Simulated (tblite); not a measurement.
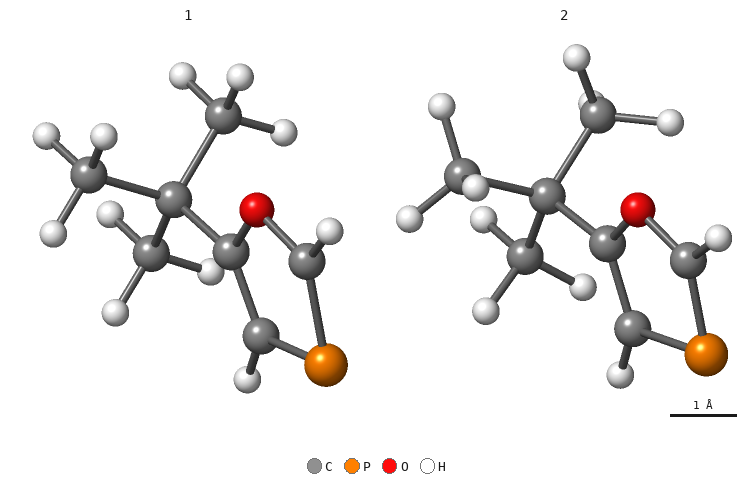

Two geometries of C7H11OP, drawn at one scale. One is the start of a relaxation, the other its converged end. The picture is a ball-and-stick view, seen from a free direction.

Method: tblite 0.8.0, GFN2-xTB geometry optimisation, gas phase. 

Q: Which geometry has the lower energy?

A: Structure 1 is the relaxed one. Over 83 geometry steps the energy falls by 42.4 kcal/mol. The largest moves after the best rigid fit, 0.80 Å, are those of H atoms. By element the largest moves are H 0.80 Å, C 0.18 Å, P 0.17 Å, O 0.08 Å. Some distances before and after: C–P 1.536 → 1.706 Å, C–P 1.931 → 1.766 Å, C–O 1.290 → 1.341 Å, C–H 1.126 → 1.088 Å. Among the angles between lasting bonds that change: P–C–H 118.8° → 128.9°, C–C–H 133.8° → 124.7°, C–C–C 121.3° → 130.1°. Groups turn about C–C by about 45°, C–C by about 40°.

The GFN2-xTB geometry optimisation behind this (20 atoms in its input) needed 0.66 s on one thread of Intel Xeon Platinum 8488C, with a peak memory of 0.18 GiB. The host was shared with other jobs.
